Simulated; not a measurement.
## Run report: CH₂F₂Mg, geometry relaxation

- system: CH₂F₂Mg
- method: RKS PBE0/def2-SVP

It belongs to a series of runs on one base structure; here: start relaxed. Figures and captions count atoms from 1; the log counts them from 0 in places.

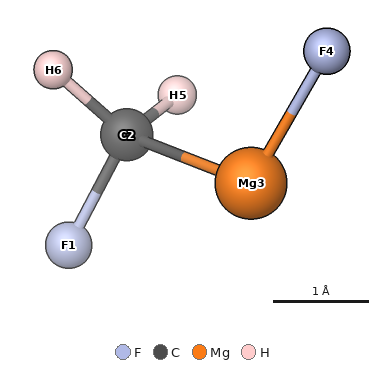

Figure 1. The input geometry (ball-and-stick view, seen at a tilt; atoms are numbered from 1 in the order of the input). Sticks mark near contacts. Bond lengths as drawn: C–F 1.37 Å, C–H 1.09 Å, C–Mg 2.08 Å and F–Mg 1.72 Å.

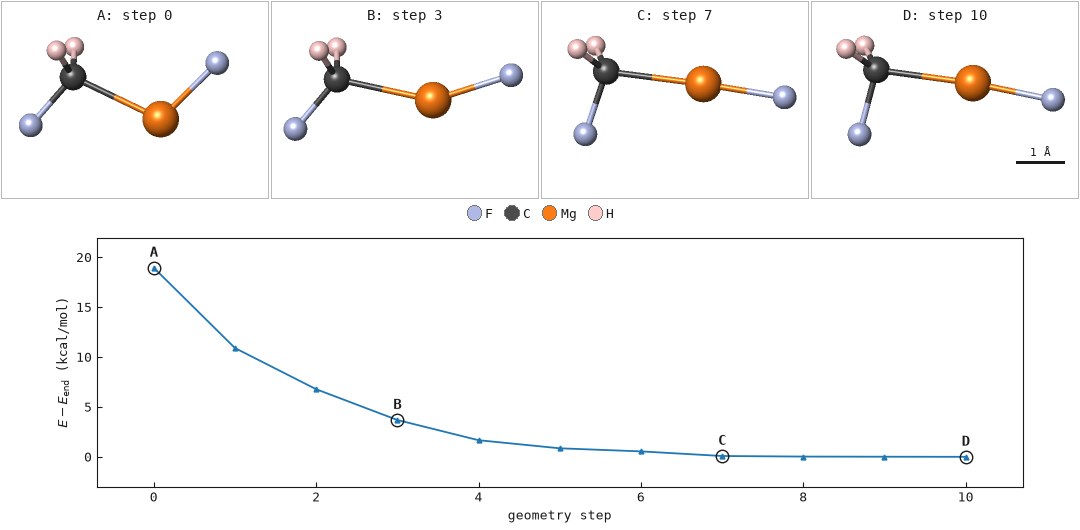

Figure 2. Frames of the relaxation (ball-and-stick view, seen at a tilt) above the curves, on which the letters mark them (the first geometry is step 0 here and step 1 in the log).

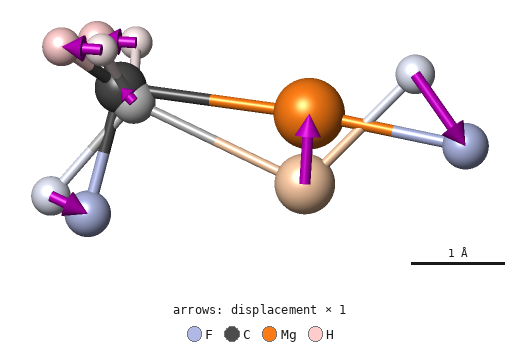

Figure 3. Start (faint) and end (solid) with the displacements as pink arrows, at true length (ball-and-stick view, seen at a tilt). The two geometries are laid on each other by the best rigid fit. F4 moves most after the best rigid fit: 0.95 Å. By element the largest moves are F 0.95 Å, Mg 0.76 Å, H 0.45 Å, C 0.20 Å. Among the contacts that change: Mg3–F4 1.716 → 1.762 Å, F1–C2 1.375 → 1.414 Å, C2–Mg3 2.085 → 2.102 Å, C2–H5 1.092 → 1.104 Å. Among the angles that change: C2–Mg3–F4 111.0° → 176.1°, F1–C2–Mg3 106.8° → 97.9°, Mg3–C2–H6 111.2° → 117.7°. After 10 geometry steps the energy has fallen by 18.9 kcal/mol. Largest force component: 1.4 eV/Å at the start, 0.014 eV/Å at the end. (Atoms are counted from 1 in the order of the input.)

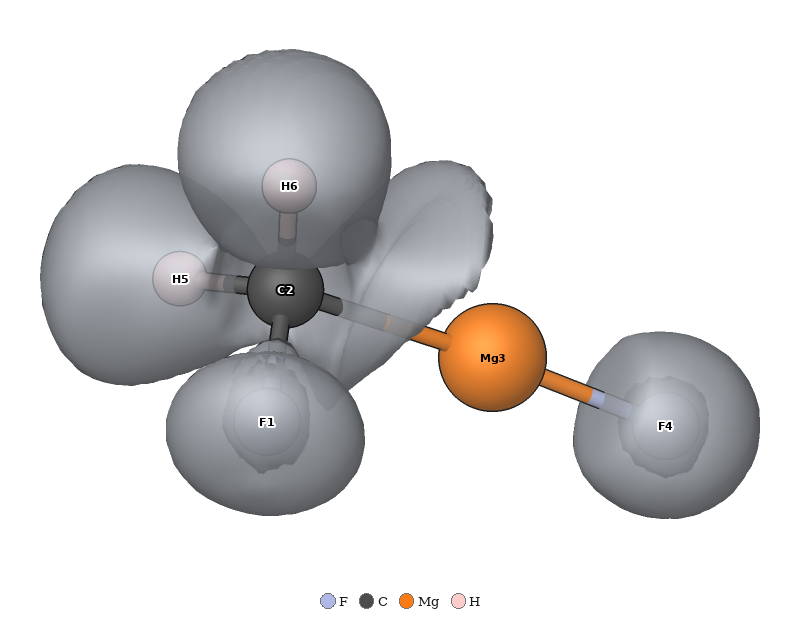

Figure 4. Isosurface of the electron localisation function at 0.75 (grey), seen at a tilt. Only the valence region is drawn (cores and ρ < 0.01 e/Å³ removed). Values along some short contacts: C–F (1.41 Å): the ELF peaks at about 0.85 between the atoms, which marks a shared but strongly polarised pair. Mg–F (1.76 Å): the ELF peaks at about 0.90 in the valence shell of F, 0.5 Å from its nucleus, and is about 0.10 at the midpoint.

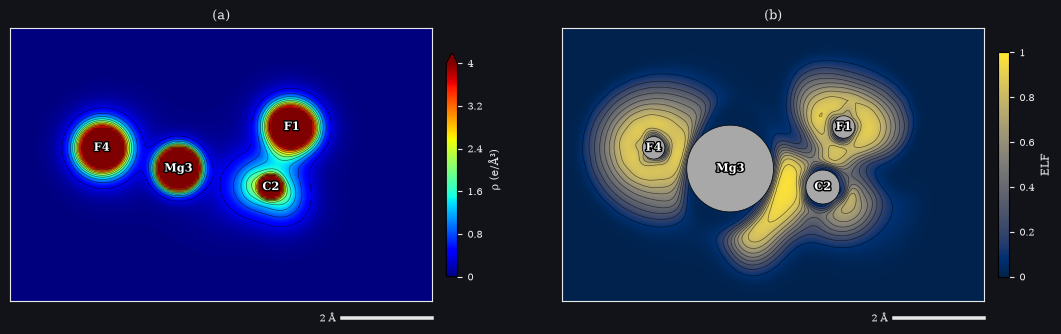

Figure 5. (a) total electron density; (b) ELF on the plane of atoms F1, C2 and Mg3. Grey discs, where drawn, cover atomic cores. Atoms in the plane: F, C and Mg.

The input that produced these results follows, with the program's output.

Input:
```yaml
crystal:
  periodic: [false, false, false]
  atoms:
    - { symbol: F, position_ang: [-1.24438, 1.31848, 0.1411] }
    - { symbol: C, position_ang: [-0.05951, 0.62346, 0.0874] }
    - { symbol: Mg, position_ang: [-0.54682, -1.37586, -0.24585] }
    - { symbol: F, position_ang: [0.86414, -2.35149, -0.29608] }
    - { symbol: H, position_ang: [0.53592, 1.03379, -0.73055] }
    - { symbol: H, position_ang: [0.45065, 0.75162, 1.04399] }
basis:
  gaussian: { orbitals: def2-SVP }
hamiltonian:
  xc: pbe0
relax:
  f_tol: 0.02
  max_steps: 40
scf:
  lower_state_search: "off"
output:
  orbitals: {}
```

Launched with:
```bash
dft run input.yaml --threads 1 --pin off --max-ram 2048MiB --backend cpu --events-out ev --progress --plain --runs-dir out
```

What the program printed:
```
The last accepted step is kept in [file] (removed where the run ends without a failure and the disk answers)
Engine: dft, aarch64-unknown-linux-gnu
Functional definition: PBE0
  parameter a = 0.25
  parameter kappa = 0.804
  parameter beta = 0.06672455060314922
  exchange = (1 - a)*pbe_x(kappa = kappa, mu = beta*pi^2/3) + a*exact_x
  correlation = pbe_c(beta = beta)
these checks for a lower state are left out or cut short: stability, starts, cluster_reference, orbital_swaps, neighbouring_geometries, increment
702 factors; integrals over basis functions are off by at most 2.8e-4 eV
mean field evaluation 1: about -11926.0145 eV, gradient 5.1e1 eV
mean field evaluation 2: about -11911.3259 eV, gradient 9.9e1 eV
mean field evaluation 4: about -11931.4743 eV, gradient 5.4e0 eV
mean field evaluation 8: about -11931.5961 eV, gradient 9.8e-2 eV
mean field evaluation 16: about -11931.5962 eV, gradient 2.3e-6 eV
mean field -11931.59615596 eV, -438.4780712050 hartree, gradient 2.3e-6 eV, S^2 0.000000; 0 other end points of the search recorded, 0 dependent functions left out
the calculation of the forces begins
reference -11931.59619425 eV, -438.4780726122 hartree; 19, 19 occupied and 51, 51 virtual orbitals, 702 factors
relax step   1: F+E_penalty+E_count = -11931.59615596 eV  Δ(F+E_penalty+E_count) = +0.000e0 eV  max|allowed force component| = 1.376e0 eV/Å  Δτ_max = 0.0000 Å  (14 SCF iters, accepted)
these checks for a lower state are left out or cut short: stability, starts, cluster_reference, orbital_swaps, neighbouring_geometries, increment
702 factors; integrals over basis functions are off by at most 3.0e-4 eV
mean field -11931.94495460 eV, -438.4908893186 hartree, gradient 2.6e-6 eV, S^2 0.000000; 0 other end points of the search recorded, 0 dependent functions left out
the calculation of the forces begins
reference -11931.94499273 eV, -438.4908907202 hartree; 19, 19 occupied and 51, 51 virtual orbitals, 702 factors
relax step   2: F+E_penalty+E_count = -11931.94495460 eV  Δ(F+E_penalty+E_count) = -3.488e-1 eV  max|allowed force component| = 7.321e-1 eV/Å  Δτ_max = 0.1949 Å  (19 SCF iters, accepted)
these checks for a lower state are left out or cut short: stability, starts, cluster_reference, orbital_swaps, neighbouring_geometries, increment
702 factors; integrals over basis functions are off by at most 3.1e-4 eV
mean field -11932.12391414 eV, -438.4974659606 hartree, gradient 2.3e-6 eV, S^2 0.000000; 0 other end points of the search recorded, 0 dependent functions left out
the calculation of the forces begins
reference -11932.12395264 eV, -438.4974673754 hartree; 19, 19 occupied and 51, 51 virtual orbitals, 702 factors
relax step   3: F+E_penalty+E_count = -11932.12391414 eV  Δ(F+E_penalty+E_count) = -1.790e-1 eV  max|allowed force component| = 6.577e-1 eV/Å  Δτ_max = 0.1966 Å  (19 SCF iters, accepted)
these checks for a lower state are left out or cut short: stability, starts, cluster_reference, orbital_swaps, neighbouring_geometries, increment
702 factors; integrals over basis functions are off by at most 3.7e-4 eV
mean field evaluation 32: about -11932.0020 eV, gradient 8.8e0 eV
mean field -11932.25769726 eV, -438.5023823996 hartree, gradient 3.8e-6 eV, S^2 0.000000; 0 other end points of the search recorded, 0 dependent functions left out
the calculation of the forces begins
reference -11932.25773664 eV, -438.5023838468 hartree; 19, 19 occupied and 51, 51 virtual orbitals, 702 factors
relax step   4: F+E_penalty+E_count = -11932.25769726 eV  Δ(F+E_penalty+E_count) = -1.338e-1 eV  max|allowed force component| = 3.585e-1 eV/Å  Δτ_max = 0.2000 Å  (18 SCF iters, accepted)
these checks for a lower state are left out or cut short: stability, starts, cluster_reference, orbital_swaps, neighbouring_geometries, increment
702 factors; integrals over basis functions are off by at most 4.3e-4 eV
mean field -11932.34551481 eV, -438.5056096349 hartree, gradient 4.7e-6 eV, S^2 0.000000; 0 other end points of the search recorded, 0 dependent functions left out
the calculation of the forces begins
reference -11932.34555461 eV, -438.5056110975 hartree; 19, 19 occupied and 51, 51 virtual orbitals, 702 factors
relax step   5: F+E_penalty+E_count = -11932.34551481 eV  Δ(F+E_penalty+E_count) = -8.782e-2 eV  max|allowed force component| = 3.723e-1 eV/Å  Δτ_max = 0.2000 Å  (18 SCF iters, accepted)
these checks for a lower state are left out or cut short: stability, starts, cluster_reference, orbital_swaps, neighbouring_geometries, increment
702 factors; integrals over basis functions are off by at most 4.3e-4 eV
mean field -11932.38068657 eV, -438.5069021733 hartree, gradient 6.0e-6 eV, S^2 0.000000; 0 other end points of the search recorded, 0 dependent functions left out
the calculation of the forces begins
reference -11932.38072653 eV, -438.5069036420 hartree; 19, 19 occupied and 51, 51 virtual orbitals, 702 factors
relax step   6: F+E_penalty+E_count = -11932.38068657 eV  Δ(F+E_penalty+E_count) = -3.517e-2 eV  max|allowed force component| = 3.428e-1 eV/Å  Δτ_max = 0.1996 Å  (19 SCF iters, accepted)
these checks for a lower state are left out or cut short: stability, starts, cluster_reference, orbital_swaps, neighbouring_geometries, increment
702 factors; integrals over basis functions are off by at most 4.6e-4 eV
mean field -11932.39408862 eV, -438.5073946897 hartree, gradient 5.0e-6 eV, S^2 0.000000; 0 other end points of the search recorded, 0 dependent functions left out
the calculation of the forces begins
reference -11932.39412863 eV, -438.5073961600 hartree; 19, 19 occupied and 51, 51 virtual orbitals, 702 factors
relax step   7: F+E_penalty+E_count = -11932.39408862 eV  Δ(F+E_penalty+E_count) = -1.340e-2 eV  max|allowed force component| = 8.200e-1 eV/Å  Δτ_max = 0.1680 Å  (17 SCF iters, accepted)
these checks for a lower state are left out or cut short: stability, starts, cluster_reference, orbital_swaps, neighbouring_geometries, increment
702 factors; integrals over basis functions are off by at most 4.5e-4 eV
mean field evaluation 64: about -11932.4141 eV, gradient 9.2e-4 eV
mean field -11932.41414279 eV, -438.5081316666 hartree, gradient 3.4e-6 eV, S^2 0.000000; 0 other end points of the search recorded, 0 dependent functions left out
the calculation of the forces begins
reference -11932.41418286 eV, -438.5081331394 hartree; 19, 19 occupied and 51, 51 virtual orbitals, 702 factors
relax step   8: F+E_penalty+E_count = -11932.41414279 eV  Δ(F+E_penalty+E_count) = -2.005e-2 eV  max|allowed force component| = 2.408e-1 eV/Å  Δτ_max = 0.0304 Å  (21 SCF iters, accepted)
these checks for a lower state are left out or cut short: stability, starts, cluster_reference, orbital_swaps, neighbouring_geometries, increment
702 factors; integrals over basis functions are off by at most 4.5e-4 eV
mean field -11932.41666388 eV, -438.5082243151 hartree, gradient 3.5e-6 eV, S^2 0.000000; 0 other end points of the search recorded, 0 dependent functions left out
the calculation of the forces begins
reference -11932.41670399 eV, -438.5082257891 hartree; 19, 19 occupied and 51, 51 virtual orbitals, 702 factors
relax step   9: F+E_penalty+E_count = -11932.41666388 eV  Δ(F+E_penalty+E_count) = -2.521e-3 eV  max|allowed force component| = 6.265e-2 eV/Å  Δτ_max = 0.0326 Å  (20 SCF iters, accepted)
these checks for a lower state are left out or cut short: stability, starts, cluster_reference, orbital_swaps, neighbouring_geometries, increment
702 factors; integrals over basis functions are off by at most 4.5e-4 eV
mean field -11932.41727424 eV, -438.5082467453 hartree, gradient 3.5e-6 eV, S^2 0.000000; 0 other end points of the search recorded, 0 dependent functions left out
the calculation of the forces begins
reference -11932.41731437 eV, -438.5082482203 hartree; 19, 19 occupied and 51, 51 virtual orbitals, 702 factors
relax step  10: F+E_penalty+E_count = -11932.41727424 eV  Δ(F+E_penalty+E_count) = -6.104e-4 eV  max|allowed force component| = 5.471e-2 eV/Å  Δτ_max = 0.0237 Å  (20 SCF iters, accepted)
these checks for a lower state are left out or cut short: stability, starts, cluster_reference, orbital_swaps, neighbouring_geometries, increment
702 factors; integrals over basis functions are off by at most 4.5e-4 eV
mean field -11932.41776749 eV, -438.5082648720 hartree, gradient 3.5e-6 eV, S^2 0.000000; 0 other end points of the search recorded, 0 dependent functions left out
the calculation of the forces begins
reference -11932.41780772 eV, -438.5082663503 hartree; 19, 19 occupied and 51, 51 virtual orbitals, 702 factors
relax step  11: F+E_penalty+E_count = -11932.41776749 eV  Δ(F+E_penalty+E_count) = -4.933e-4 eV  max|allowed force component| = 1.402e-2 eV/Å  Δτ_max = 0.0373 Å  (20 SCF iters, accepted)
Total energy: -11932.41780772 eV, -438.5082663503 hartree
Atom 0 at    -1.363381     0.869349     0.065035 Å, force     0.011035    -0.003672    -0.000196 eV/Å
Atom 1 at     0.047133     0.788217     0.119190 Å, force     0.008120     0.014024     0.002151 eV/Å
Atom 2 at     0.227270    -1.284355    -0.180168 Å, force    -0.008528    -0.011419    -0.002007 eV/Å
Atom 3 at     0.259558    -3.027675    -0.437144 Å, force     0.002316     0.005132     0.000807 eV/Å
Atom 4 at     0.455831     1.457305    -0.658736 Å, force    -0.007122    -0.003532     0.008598 eV/Å
Atom 5 at     0.373588     1.197159     1.091833 Å, force    -0.005821    -0.000532    -0.009354 eV/Å
Dipole moment:     0.312191     0.361025     0.068025 e Å
Checks for a lower state left out: stability, starts, cluster_reference, orbital_swaps, neighbouring_geometries, increment
```

Trajectory as extended XYZ (Å, eV, eV/Å), 11 frames, from step=1 to step=11:
```
6
Properties=species:S:1:pos:R:3:forces:R:3 step=1 energy=-11931.59616
F    -1.2444    1.3185    0.1411   -0.9073   0.9576   0.1082
C    -0.0595    0.6235    0.0874   -0.8039  -0.1958  -0.0934
Mg   -0.5468   -1.3759   -0.2459    0.0758   0.5408   0.0800
F     0.8641   -2.3515   -0.2961    0.7048  -1.3765  -0.1570
H     0.5359    1.0338   -0.7306    0.4750   0.0753  -0.1922
H     0.4506    0.7516    1.0440    0.4556  -0.0014   0.2543
6
Properties=species:S:1:pos:R:3:forces:R:3 step=2 energy=-11931.94496
F    -1.2812    1.4258    0.1559    0.0795   0.1907   0.0325
C    -0.1155    0.6714    0.0911   -0.7321   0.0037  -0.0426
Mg   -0.4306   -1.3767   -0.2391    0.4581   0.2327   0.0633
F     0.8686   -2.5442   -0.3243   -0.0066  -0.6659  -0.1002
H     0.5218    1.0528   -0.7231    0.1019   0.1263  -0.0203
H     0.4369    0.7710    1.0395    0.0991   0.1124   0.0672
6
Properties=species:S:1:pos:R:3:forces:R:3 step=3 energy=-11932.12391
F    -1.3056    1.4697    0.1609    0.1279  -0.0917  -0.0101
C    -0.1487    0.7061    0.0944   -0.2593   0.1304   0.0088
Mg   -0.2989   -1.3639   -0.2286    0.6577  -0.3120  -0.0013
F     0.8317   -2.7349   -0.3556   -0.4688   0.0409  -0.0272
H     0.5025    1.1006   -0.7095   -0.0294   0.1126   0.0248
H     0.4189    0.8224    1.0384   -0.0280   0.1198   0.0050
6
Properties=species:S:1:pos:R:3:forces:R:3 step=4 energy=-11932.25770
F    -1.3456    1.4141    0.1491    0.0758  -0.1669  -0.0220
C    -0.1333    0.7394    0.1010   -0.1047  -0.0036  -0.0073
Mg   -0.1402   -1.3553   -0.2153    0.3585  -0.1825  -0.0031
F     0.7214   -2.8983   -0.3888   -0.3148   0.1169  -0.0041
H     0.4901    1.1865   -0.6967   -0.0084   0.1127   0.0247
H     0.4076    0.9135    1.0508   -0.0064   0.1234   0.0118
6
Properties=species:S:1:pos:R:3:forces:R:3 step=5 energy=-11932.34552
F    -1.3810    1.2997    0.1290    0.1753  -0.3065  -0.0383
C    -0.0919    0.7585    0.1073   -0.1646   0.1810   0.0211
Mg    0.0259   -1.3458   -0.2019    0.1695  -0.2714  -0.0275
F     0.5730   -3.0289   -0.4196   -0.2286   0.3723   0.0407
H     0.4778    1.2901   -0.6787    0.0242   0.0105   0.0085
H     0.3963    1.0263    1.0640    0.0242   0.0140  -0.0045
6
Properties=species:S:1:pos:R:3:forces:R:3 step=6 energy=-11932.38069
F    -1.3789    1.1025    0.0989   -0.3099   0.1018   0.0006
C    -0.0241    0.7814    0.1146    0.1201  -0.3264  -0.0408
Mg    0.0522   -1.3236   -0.1939    0.3169  -0.2313  -0.0209
F     0.4693   -3.0395   -0.4290   -0.2081   0.3428   0.0414
H     0.4817    1.3698   -0.6691    0.0433   0.0638  -0.0446
H     0.3998    1.1093    1.0785    0.0377   0.0492   0.0642
6
Properties=species:S:1:pos:R:3:forces:R:3 step=7 energy=-11932.39409
F    -1.3908    0.9619    0.0774    0.3621  -0.0353   0.0132
C     0.0136    0.7942    0.1189   -0.0999  -0.0364  -0.0067
Mg    0.2177   -1.2976   -0.1824   -0.0110  -0.6723  -0.0993
F     0.3088   -3.0809   -0.4432   -0.0384   0.8200   0.1199
H     0.4663    1.4401   -0.6581   -0.1056  -0.0402   0.0198
H     0.3844    1.1823    1.0875   -0.1071  -0.0358  -0.0469
6
Properties=species:S:1:pos:R:3:forces:R:3 step=8 energy=-11932.41414
F    -1.3774    0.9608    0.0779   -0.0387  -0.0329  -0.0066
C     0.0164    0.7861    0.1174    0.0425  -0.0063   0.0034
Mg    0.2090   -1.2987   -0.1828    0.0013  -0.1872  -0.0285
F     0.3121   -3.0511   -0.4383   -0.0200   0.2408   0.0350
H     0.4610    1.4316   -0.6623    0.0068  -0.0110   0.0244
H     0.3789    1.1714    1.0882    0.0081  -0.0035  -0.0278
6
Properties=species:S:1:pos:R:3:forces:R:3 step=9 energy=-11932.41666
F    -1.3752    0.9286    0.0733   -0.0054  -0.0038  -0.0009
C     0.0243    0.7855    0.1178    0.0626  -0.0233   0.0000
Mg    0.2171   -1.2944   -0.1822   -0.0158   0.0534   0.0077
F     0.2932   -3.0351   -0.4367    0.0003  -0.0315  -0.0048
H     0.4614    1.4373   -0.6601   -0.0209   0.0027   0.0023
H     0.3793    1.1780    1.0879   -0.0208   0.0025  -0.0044
6
Properties=species:S:1:pos:R:3:forces:R:3 step=10 energy=-11932.41727
F    -1.3697    0.9057    0.0701   -0.0337  -0.0084  -0.0027
C     0.0335    0.7859    0.1182    0.0547   0.0074   0.0031
Mg    0.2218   -1.2915   -0.1815   -0.0109   0.0428   0.0059
F     0.2795   -3.0328   -0.4370    0.0013  -0.0283  -0.0042
H     0.4585    1.4462   -0.6590   -0.0059  -0.0074   0.0025
H     0.3764    1.1864    1.0891   -0.0055  -0.0061  -0.0046
6
Properties=species:S:1:pos:R:3:forces:R:3 step=11 energy=-11932.41777
F    -1.3634    0.8693    0.0650    0.0110  -0.0037  -0.0002
C     0.0471    0.7882    0.1192    0.0081   0.0140   0.0022
Mg    0.2273   -1.2844   -0.1802   -0.0085  -0.0114  -0.0020
F     0.2596   -3.0277   -0.4371    0.0023   0.0051   0.0008
H     0.4558    1.4573   -0.6587   -0.0071  -0.0035   0.0086
H     0.3736    1.1972    1.0918   -0.0058  -0.0005  -0.0094
```

Key numbers:

- outcome: converged
- total energy: −11932.4178 eV
- mean-field energy: −11932.4178 eV
- largest force (length of the vector) at the end: 0.016 eV/Å
- hardware: 1 thread of Arm Neoverse N1, 24 GiB of memory available, shared host
- wall time: 31 s
- peak memory: 0.13 GiB
